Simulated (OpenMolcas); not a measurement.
**A workflow on BNH3OF (SMILES NB(O)F)**

We compute the energy (HF/ANO-RCC-MB), then a single-point energy (CASSCF(2,2)/ANO-RCC-VDZP), then an energy scan (CASPT2(2,2)/ANO-RCC-VDZP), then the energy along one coordinate (SC-NEVPT2(2,2)/ANO-RCC-VDZP), then an energy scan (MC-PDFT[tPBE](2,2)/ANO-RCC-VDZP) of BNH3OF. 

Program for the calculation: OpenMolcas 26.06.

### 1 The system as given

The species is BNH3OF (7 atoms), meant as a singlet with charge 0. As SMILES, `NB(O)F`. The shape is that of a PBE0-D4/def2-TZVP optimisation. This is one conformer, not always the lowest.

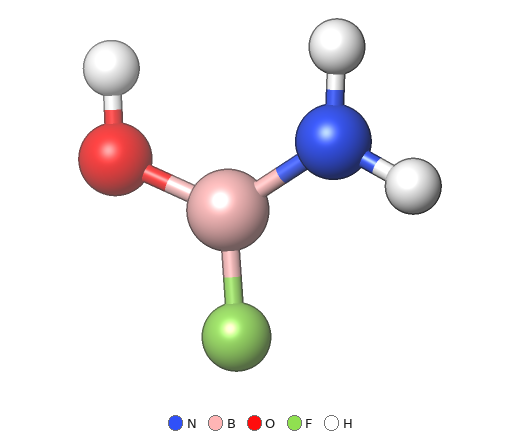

Viewed from a chosen angle; nitrogen blue, boron pink, oxygen red, fluorine green, hydrogen white.

### 2 The energy at HF/ANO-RCC-MB (DKH2) (run 1)

struct.xyz

```xyz
7

N     -0.531800     0.753400    -0.032100
B      0.039300    -0.505700    -0.288800
O      1.106300    -1.044300     0.367000
F     -0.494800    -1.258200    -1.256300
H     -1.320400     1.081700    -0.559700
H     -0.210100     1.394300     0.668500
H      1.472700    -0.489200     1.055700
```

step1.input

```
* BFH3NO Hartree-Fock

&gateway
  coord = struct.xyz
  basis = ANO-RCC-MB
  group = NoSym

&seward

&scf
  prorbitals = 0

&localisation
  occupied
  freeze
  pipek-mezey

&localisation
  fileorb = $Project.LocOrb
  virtual
  pipek-mezey
```

Command:

```sh
$ export MOLCAS_MEM=1860
$ pymolcas step1.input > step1.log
```

The log of the run (excerpt; [...] marks lines left out):

```text
--- Start Module: gateway ---
[...]
--- Stop Module: gateway /rc=_RC_ALL_IS_WELL_ ---
[...]
      Basis functions           23
[...]
       Convergence after  10 Iterations
[...]
::    Total SCF energy                               -255.2978686252
[...]
      Total spin, S                                     0.0000000000
[...]
      Total electronic charge=   32.000000
      Total            charge=   -0.000000
[...]
      Dipole Moment (debye):
      Origin of the operator (angstrom)=    0.0194   -0.5334   -0.3245
                   X= -2.1614E-01               Y=  3.6766E+00               Z=  2.1009E+00           Total=  4.2400E+00
      Quadrupole Moment (debye*angstrom):
[...]
--- Start Module: localisation ---
[...]
--- Stop Module: localisation /rc=_RC_ALL_IS_WELL_ ---
--- Start Module: localisation ---
[...]
--- Stop Module: localisation /rc=_RC_ALL_IS_WELL_ ---
[...]
```

It took 4.5 s on 1 thread of Intel Xeon Platinum 8259CL at 2.50GHz (Skylake/Cascade Lake), shared host; peak memory 0.38 GiB.

### 3 The energy at CASSCF(2,2)/ANO-RCC-VDZP (DKH2, RICD fitting) (run 2)

struct.xyz is that of step 2.

step2.input

```
>>> EXPORT MOLCAS_PRINT=2
&gateway
coord = struct.xyz
basis = ANO-RCC-MB
group = NoSym
&seward
&rasscf
fileorb = $CurrDir/step1.LocOrb
alter = 2
1 10 16
1 17 20
spin = 1
nactel = 2 0 0
inactive = 15
ras2 = 2
orblisting = Nothing
>>> COPY $Project.RunFile RUNFIL1
>>> COPY $Project.RasOrb INPORB
&gateway
coord = struct.xyz
basis = ANO-RCC-VDZP
group = NoSym
ricd
&seward
>>> COPY $Project.RunFile RUNFIL2
&expbas
&rasscf
fileorb = $Project.ExpOrb
spin = 1
nactel = 2 0 0
inactive = 15
ras2 = 2
orblisting = Nothing
```

Command:

```sh
$ export MOLCAS_MEM=1860
$ pymolcas step2.input > step2.log
```

The log of the run (excerpt; [...] marks lines left out):

```text
--- Start Module: gateway ---
[...]
      Basis functions           23
[...]
      Number of active orbitals                  2
[...]
      Spin quantum number                      0.0
[...]
      Active orbitals                            2
[...]
      Number of CSFs                             3
[...]
      Number of root(s) required                 1
[...]
      Convergence after  8 iterations
[...]
      printout of CI-coefficients larger than  0.05 for root  1
      energy=    -255.313409
      conf/sym  11     Coeff  Weight
             1  20   0.99563 0.99128
             3  02  -0.09336 0.00872
      Natural orbitals and occupation numbers for root  1
      sym 1:   1.982566   0.017434
      ************************************************************************************************************************
      *                                                    Final results                                                     *
[...]
::    RASSCF root number  1 Total energy:   -255.31340889
[...]
      Basis functions           71
[...]
      Convergence after 12 iterations
[...]
::    RASSCF root number  1 Total energy:   -255.64355900
[...]
      Total electronic charge=   32.000000
      Total            charge=   -0.000000
[...]
```

Wall time 14 s (1 thread of Intel Xeon Platinum 8259CL at 2.50GHz (Skylake/Cascade Lake), shared host); peak memory 0.38 GiB.

### 4 The energy along one coordinate at CASPT2(2,2)/ANO-RCC-VDZP (DKH2, RICD fitting, ipea shift 0.25 Eh, pt2 variant SS) (run 3)

step3.input

```
>>> EXPORT MOLCAS_PRINT=2
>>> COPY $CurrDir/step2.RasOrb $Project.RasOrb
>>> ForEach K in (1, 2, 3, 4, 5, 6, 7, 8, 9)
&GATEWAY
COORD=$CurrDir/point$K.xyz
BASIS=ANO-RCC-VDZP
GROUP=NoSym
RICD
&SEWARD
&RASSCF
FILEORB=$Project.RasOrb
SPIN=1
NACTEL=2 0 0
INACTIVE=15
RAS2=2
ORBLISTING=Nothing
&CASPT2
IMAGINARY=0.2
FROZEN=4
>>> EndDo
```

Command:

```sh
$ export MOLCAS_MEM=1860
$ pymolcas step3.input > step3.log
```

The log of the run:

```text
--- Start Module: gateway ---

                                              &GATEWAY

                       available to each process: 1.9 GB of memory, 1 thread

++    Symmetry information:
      ---------------------

                    Character Table for C1

                             E
                    a        1  x, y, xy, Rz, z, xz, Ry, yz, Rx, I
--

++    Basis set information:
      ----------------------

      Basis set label: N.ANO-RCC...3S2P1D.

      Electronic valence basis set:
      ------------------
      Associated Effective Charge   7.000000 au
      Associated Actual Charge      7.000000 au
      Nuclear Model: Point charge

      Shell  nPrim  nBasis  Cartesian Spherical Contaminant
         s      14       3        X
         p       9       2        X
         d       4       1                 X

      Basis set label: B.ANO-RCC...3S2P1D.

      Electronic valence basis set:
      ------------------
      Associated Effective Charge   5.000000 au
      Associated Actual Charge      5.000000 au
      Nuclear Model: Point charge

      Shell  nPrim  nBasis  Cartesian Spherical Contaminant
         s      14       3        X
         p       9       2        X
         d       5       1                 X

      Basis set label: O.ANO-RCC...3S2P1D.

      Electronic valence basis set:
      ------------------
      Associated Effective Charge   8.000000 au
      Associated Actual Charge      8.000000 au
      Nuclear Model: Point charge

      Shell  nPrim  nBasis  Cartesian Spherical Contaminant
         s      14       3        X
         p       9       2        X
         d       4       1                 X

      Basis set label: F.ANO-RCC...3S2P1D.

      Electronic valence basis set:
      ------------------
      Associated Effective Charge   9.000000 au
      Associated Actual Charge      9.000000 au
      Nuclear Model: Point charge

      Shell  nPrim  nBasis  Cartesian Spherical Contaminant
         s      14       3        X
         p       9       2        X
         d       4       1                 X

      Basis set label: H.ANO-RCC...2S1P.

      Electronic valence basis set:
      ------------------
      Associated Effective Charge   1.000000 au
      Associated Actual Charge      1.000000 au
      Nuclear Model: Point charge

      Shell  nPrim  nBasis  Cartesian Spherical Contaminant
         s       8       2        X
         p       4       1        X
--

++    Molecular structure info:
      -------------------------

                    ************************************************
                    **** Cartesian Coordinates / bohr, angstrom ****
                    ************************************************

     Center  Label                x              y              z                     x              y              z
        1      N1              -1.153398       1.485517      -0.159973             -0.610352       0.786102      -0.084654
        2      B2              -0.074176      -0.893837      -0.645066             -0.039252      -0.472998      -0.341354
        3      O3               1.942162      -1.911643       0.594217              1.027748      -1.011598       0.314446
        4      F4              -1.083478      -2.315856      -2.473376             -0.573352      -1.225498      -1.308854
        5      H5              -2.495194       2.044117      -1.057680             -1.320400       1.081700      -0.559700
        6      H6              -0.545473       2.696643       1.163969             -0.288652       1.427002       0.615946
        7      H7               2.634558      -0.862656       1.895671              1.394148      -0.456498       1.003146

                    ***************************************
                    *    InterNuclear Distances / bohr    *
                    ***************************************

               1 N1            2 B2            3 O3            4 F4            5 H5            6 H6
    1 N1       0.000000
    2 B2       2.657322        0.000000
    3 O3       4.657467        2.576309        0.000000
    4 F4       4.450523        2.526568        4.327587        0.000000
    5 H5       1.708311        3.829250        6.169841        4.796509        0.000000
    6 H6       1.894524        4.047996        5.267756        6.216500        3.027033        0.000000
    7 H7       4.907973        3.713967        1.809301        5.918121        6.594389        4.828726

               7 H7
    7 H7       0.000000

                    *******************************************
                    *    InterNuclear Distances / angstrom    *
                    *******************************************

               1 N1            2 B2            3 O3            4 F4            5 H5            6 H6
    1 N1       0.000000
    2 B2       1.406194        0.000000
    3 O3       2.464625        1.363324        0.000000
    4 F4       2.355116        1.337002        2.290061        0.000000
    5 H5       0.903999        2.026352        3.264939        2.538203        0.000000
    6 H6       1.002539        2.142107        2.787576        3.289630        1.601837        0.000000
    7 H7       2.597188        1.965347        0.957441        3.131735        3.489600        2.555252

               7 H7
    7 H7       0.000000

[... 169 lines left out ...]
      Convergence after 11 iterations
[... 12 lines left out ...]
      conf/sym  11     Coeff  Weight
[... 14 lines left out ...]
      RASSCF energy for state  1                   -255.63170424
[... 42 lines left out ...]
      Dipole Moment (debye):
[... 102 lines left out ...]
      Imaginary shift                            0.20
[... 51 lines left out ...]
      Total energy:            -256.2578272123
[... 323 lines left out ...]
                                         RASSCF iterations: Energy and convergence statistics
[... 21 lines left out ...]
      energy=    -255.643559
[... 11 lines left out ...]
++    Final optimization conditions:
[... 17 lines left out ...]
      Von Neumann Entropy (Root   1) =  0.06790
[... 89 lines left out ...]
 ###    WARNING: User changed nr of frozen orbitals.                         ###
[... 89 lines left out ...]
      Reference energy:        -255.6435589262
[... 258 lines left out ...]
      Nuclear repulsion energy =  114.19455689
[... 89 lines left out ...]
      printout of CI-coefficients larger than  0.05 for root  1
[... 9 lines left out ...]
      *                                                    Final results                                                     *
[... 19 lines left out ...]
::    RASSCF root number  1 Total energy:   -255.63736014
[... 78 lines left out ...]
      Spin density orbitals for root   1 are written to the SPDORB.1 file
[... 99 lines left out ...]
  FINAL CASPT2 RESULT:
[... 29 lines left out ...]
::    CASPT2 Root  1     Total energy:   -256.26301230
[... 318 lines left out ...]
      Note: transformation to natural orbitals
[... 8 lines left out ...]
      Natural orbitals and occupation numbers for root  1
[... 20 lines left out ...]
      Final state energy(ies):
[... 80 lines left out ...]
      Natural orbitals for root   1 are written to the RASORB.1 file
[... 72 lines left out ...]
 Compute H0 matrices for state    1
[... 34 lines left out ...]
      Reference weight:           0.85409
[... 330 lines left out ...]
      Convergence after 10 iterations
[... 12 lines left out ...]
      conf/sym  11     Coeff  Weight
[... 14 lines left out ...]
      RASSCF energy for state  1                   -255.57040381
[... 42 lines left out ...]
      Dipole Moment (debye):
[... 102 lines left out ...]
      Imaginary shift                            0.20
[... 50 lines left out ...]
      Total energy:            -256.1937911401
[... 318 lines left out ...]
                                         RASSCF iterations: Energy and convergence statistics
[... 21 lines left out ...]
      energy=    -255.523431
[... 11 lines left out ...]
++    Final optimization conditions:
[... 17 lines left out ...]
      Von Neumann Entropy (Root   1) =  0.38406
[... 89 lines left out ...]
 ###    WARNING: User changed nr of frozen orbitals.                         ###
[... 87 lines left out ...]
      Reference energy:        -255.5234314654
[... 254 lines left out ...]
      Nuclear repulsion energy =  111.70356989
[... 89 lines left out ...]
      printout of CI-coefficients larger than  0.05 for root  1
[... 9 lines left out ...]
      *                                                    Final results                                                     *
[... 19 lines left out ...]
::    RASSCF root number  1 Total energy:   -255.48449561
[... 78 lines left out ...]
      Spin density orbitals for root   1 are written to the SPDORB.1 file
[... 96 lines left out ...]
  FINAL CASPT2 RESULT:
[... 27 lines left out ...]
::    CASPT2 Root  1     Total energy:   -256.10085594
[... 314 lines left out ...]
      Note: transformation to natural orbitals
[... 8 lines left out ...]
      Natural orbitals and occupation numbers for root  1
[... 20 lines left out ...]
      Final state energy(ies):
[... 80 lines left out ...]
      Natural orbitals for root   1 are written to the RASORB.1 file
[... 72 lines left out ...]
 Compute H0 matrices for state    1
[... 32 lines left out ...]
      Reference weight:           0.85502
[... 326 lines left out ...]
      Convergence after  9 iterations
[... 12 lines left out ...]
      conf/sym  11     Coeff  Weight
[... 14 lines left out ...]
      RASSCF energy for state  1                   -255.44887390
[... 42 lines left out ...]
      Dipole Moment (debye):
[... 14 lines left out ...]
++    LoProp analysis:
      ----------------

++    Static properties:
      ------------------

      LoProp Charges per center

                   N1       B2       O3       F4       H5       H6       H7
      Nuclear      7.0000   5.0000   8.0000   9.0000   1.0000   1.0000   1.0000
      Electronic  -7.3341  -4.3319  -8.5671  -9.3694  -0.9966  -0.7540  -0.6469

      Total       -0.3341   0.6681  -0.5671  -0.3694   0.0034   0.2460   0.3531
--

      Natural Bond Order analysis for root number:  1

++    Natural Bond Order analysis
      ---------------------------
      Based on LoProp computed density
      -------------------------------------------------------------------------------------
      Atom A       Atom B       Bond Order
      -------------------------------------------------------------------------------------
      NBO located      1.001 non-bonded electrons on atom N1
      NBO located      0.989 non-bonded electrons on atom B2
      NBO located      0.998 non-bonded electrons on atom O3
      NBO located      0.999 non-bonded electrons on atom F4
      The remaining   13.893 electrons are to be considered as diffuse
--

--

      Average orbitals are written to the RASORB file
      Natural orbitals for root   1 are written to the RASORB.1 file
      Spin density orbitals for root   1 are written to the SPDORB.1 file

--- Stop Module: rasscf /rc=_RC_ALL_IS_WELL_ ---
--- Module rasscf spent 2 seconds ---

--- Start Module: caspt2 ---

                                              &CASPT2

                       available to each process: 1.9 GB of memory, 1 thread

 ###############################################################################
 ###    WARNING: User changed nr of frozen orbitals.                         ###
 ###############################################################################

++    Wave function specifications:
      -----------------------------

      Number of closed shell electrons          22
      Number of electrons in active shells       2
      Max number of holes in RAS1 space          0
      Max number of electrons in RAS3 space      0
      Number of inactive orbitals               11
      Number of active orbitals                  2
      Number of secondary orbitals              54
      Spin quantum number                      0.0
      State symmetry                             1
      Number of CSFs                             3
      Number of CASSCF root(s) available         1
      CASPT2 state passed to geometry opt.       1
      A file JOBMIX will be created
      This is a CASSCF or RASSCF reference function
--

++    Orbital specifications:
      -----------------------

      Symmetry species                           1
                                                 a
      Frozen orbitals                            4
      Inactive orbitals                         11
      Active orbitals                            2
      Secondary orbitals                        54
      Deleted orbitals                           0
      Number of basis functions                 71
--

++    CASPT2 specifications:
      ----------------------

      Type of calculation                        SS-CASPT2
      Fock operator                              state-specific
      IPEA shift                                 0.25
      Real shift                                 0.00
      Imaginary shift                            0.20
      The input orbitals will be transformed to quasi-canonical
--

--------------------------------------------------------------------------------
 Estimated memory requirements:
  POLY3 :                   250070
  RHS:                      463976
  SIGMA :                   446020
  PRPCTL:                        0
 Available workspace:    232487062

++ CASPT2 computation for group   1

********************************************************************************
 Multi-State initialization phase begins for group   1
--------------------------------------------------------------------------------
********************************************************************************
 Compute H0 matrices for state    1
--------------------------------------------------------------------------------
--------------------------------------------------------------------------------
 H0 matrices have been computed.

********************************************************************************
  CASPT2 EQUATION SOLUTION
--------------------------------------------------------------------------------

  Total nr of CASPT2 parameters:
   Before reduction:      265346
   After  reduction:      257992

 Variance of |WF0>:       2.6298308631

 The contributions to the second order correlation energy in atomic units.
-----------------------------------------------------------------------------------------------------------------------------
  IT.      VJTU        VJTI        ATVX        AIVX        VJAI        BVAT        BJAT        BJAI        TOTAL       RNORM
-----------------------------------------------------------------------------------------------------------------------------
   1     0.000000   -0.000051   -0.000000   -0.007614   -0.012968   -0.000181   -0.040842   -0.544349   -0.606005    0.001426
   2     0.000000   -0.000052   -0.000000   -0.007661   -0.012977   -0.000181   -0.040887   -0.544366   -0.606123    0.000163
   3     0.000000   -0.000052   -0.000000   -0.007662   -0.012976   -0.000181   -0.040887   -0.544364   -0.606122    0.000024
   4     0.000000   -0.000052   -0.000000   -0.007661   -0.012976   -0.000181   -0.040886   -0.544363   -0.606120    0.000003
-----------------------------------------------------------------------------------------------------------------------------

  FINAL CASPT2 RESULT:

      Reference energy:        -255.4488739000
      E2 (Non-variational):      -0.6061197483
      Shift correction:          -0.0022123478
      E2 (Variational):          -0.6083320961
      Total energy:            -256.0572059961
      Residual norm:              0.0000002834
      Reference weight:           0.85625

      Contributions to the CASPT2 correlation energy
      Active & Virtual Only:         -0.0001814127
      One Inactive Excited:          -0.0485474025
      Two Inactive Excited:          -0.5573909331

++ Denominators, etc.
--------------------------------------------------------------------------------------------------------------
 Report on small energy denominators, large coefficients, and large energy contributions.
CASE  SYMM ACTIVE-MIX  NON-ACTIVE INDICES          DENOMINATOR     RHS VALUE       COEFFICIENT     CONTRIBUTION
VJTU     1  Mu1.0001  In1.015                       0.28899131      0.00001124     -0.00003032     -0.00000000
BJAIP    1  Se1.020 In1.014 Se1.020 In1.014         1.60980754      0.04252041     -0.02601185     -0.00110603
BJAIP    1  Se1.031 In1.014 Se1.031 In1.014         2.62297584      0.07116439     -0.02697434     -0.00191961
BJAIP    1  Se1.020 In1.015 Se1.020 In1.015         1.39402360      0.04948154     -0.03477960     -0.00172095
--

   (Skipping property calculation,
    use PROP keyword to activate)
--

  Total CASPT2 energies:
::    CASPT2 Root  1     Total energy:   -256.05720600

  A NEW JOBIPH FILE NAMED 'JOBMIX' IS PREPARED.
********************************************************************************
--- Stop Module: caspt2 /rc=_RC_ALL_IS_WELL_ ---

>>> END FOREACH

.##################.
.# Happy landing! #.
.##################.

    Timing: Wall=74.60 User=67.63 System=6.80
```

Run time: 75 s. Hardware: 1 thread of Intel Xeon Platinum 8259CL at 2.50GHz (Skylake/Cascade Lake), shared host; peak memory 0.085 GiB.

The scan, from its lowest point:

```csv
H5–N1 (Å),energy (kJ/mol)
0.904,30.7
1.004,0.0
1.104,17.1
1.255,85.1
1.456,198.8
1.707,329.5
2.008,442.8
2.410,522.4
3.012,557.4
```

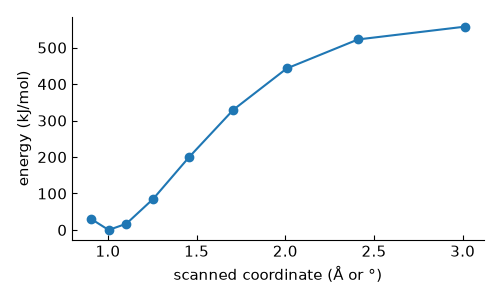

Energy along the scan.

(Continued in part 2 of 3.)
